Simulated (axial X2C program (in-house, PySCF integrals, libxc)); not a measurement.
**Relativistic diatomic calculation, with input and output: PbNi**

PbNi, single determinant with Ω = 3. Computed at this level: PBE0, two-component X2C with atomic mean-field Coulomb and Gaunt terms, Pb dyall-cv3z, Ni dyall-cv3z (cores contracted) (axial X2C program (in-house, PySCF integrals, libxc)).

## Input file
```
{"zs": [82, 28], "q": 0, "bas": ["dyall-cv3z", "dyall-cv3z"], "levels": ["PBE0", "HF", "LDA"], "cc": true, "r0": 2.54, "thr": -1.0, "nmax": 90, "npts": 10, "nst": 2, "ntry": 6}
```

The line is the task of a batch: nuclear charges, charge, bases, the levels to run, a first guess of the distance and further settings. This report covers PBE0 with spin-orbit coupling. The log is that of the reference distance 2.547 Å.

The run was one of a batch that the task file lists, launched with:
```bash
python <driver script> task.json out
```

## The program's output
```
two-component X2C + atomic mean field  PBE0
basis functions 267  fitting functions 1457  grid points 5802
iter        total energy     max residual
   1     -22412.032803648     2.70e+00
   2     -22412.050622667     1.10e-03
   3     -22412.050626074     1.23e-03
   4     -22412.050628271     2.02e-04
   5     -22412.050628559     5.49e-05
   6     -22412.050628579     4.45e-05
   7     -22412.050628598     6.76e-06
   8     -22412.050628599     5.23e-06
converged
one-electron -31623.21092773  Coulomb 9213.46885423  exact exchange -112.84530527  xc functional -345.84830689  nuclear repulsion 477.02821997  atomic mean-field constant -20.64316291
```

## The points of the curve

| R (Å) | E (hartree) | dipole (D; origin at the first atom, positive when the second is positive) | highest filled (eV) | lowest empty (eV) |
| --- | --- | --- | --- | --- |
| 2.394 | −22412.047932 | 0.24 | −4.71 | −2.61 |
| 2.471 | −22412.050141 | 0.13 | −4.72 | −2.61 |
| 2.547 | −22412.050629 | 0.02 | −4.73 | −2.61 |
| 2.636 | −22412.049656 | −0.12 | −4.74 | −2.62 |
| 2.725 | −22412.047542 | −0.27 | −4.76 | −2.63 |

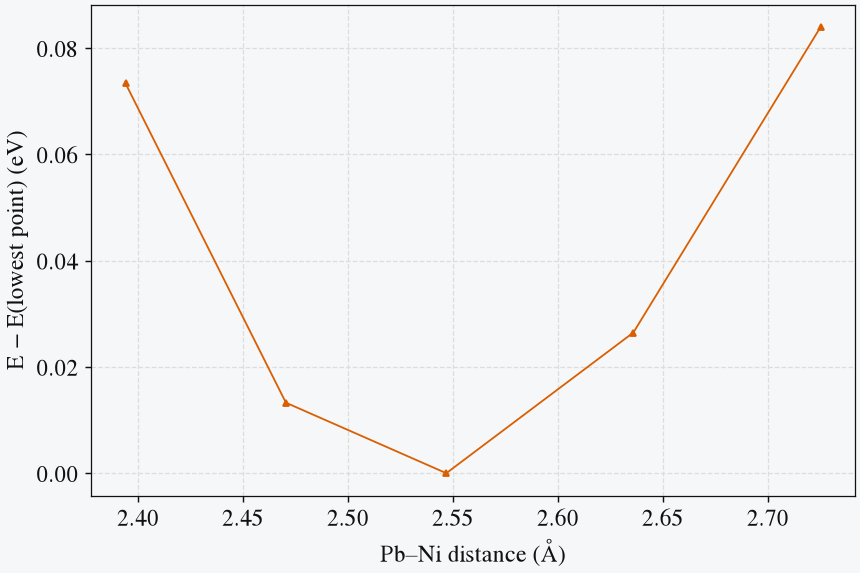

**Figure 1.** Energy at 5 bond lengths, for one set of occupations held fixed; the line joins the points. A polynomial of degree 3 through 5 points gives rₑ = 2.535 Å, ωₑ = 191.0 cm⁻¹ and Bₑ = 0.05790 cm⁻¹. The minimum lies 1.19 eV below Pb + Ni, each computed as one determinant at the same level.

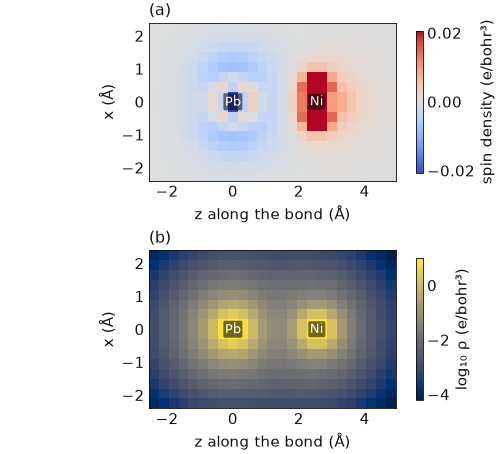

**Figure 2.** (a) spin density; (b) electron density on a logarithmic scale, in a plane that holds the axis, at 2.55 Å, on points 0.3 Å apart (one half computed, the other mirrored); the structure near the nuclei is finer than these points.

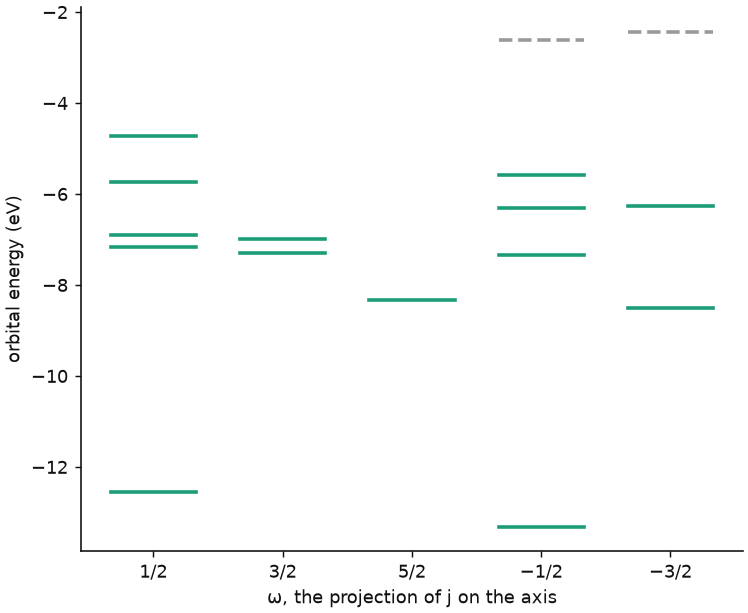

**Figure 3.** Orbital energies near the frontier at 2.55 Å, filled (solid) and empty (dashed). The highest filled spinor (1/2; 66 % Pb p, 17 % Ni s) lies at −4.73 eV, the lowest empty one (−1/2; 70 % Pb p, 14 % Ni p) at −2.61 eV.

## Key numbers

```
                 quantity                                                                 value
                  outcome                                                             converged
           bond length rₑ                                                               2.535 Å
                       ωₑ                                                            191.0 cm⁻¹
    energy at the minimum                                                  −22412.05065 hartree
depth below the fragments                                                               1.19 eV
                 hardware  1 thread of Arm Neoverse V2, 24 GiB of memory available, shared host
                wall time                                                                  18 s
              peak memory                                                              0.95 GiB
```

## Notes

To bear in mind: 5 of the 10 points asked for were kept.
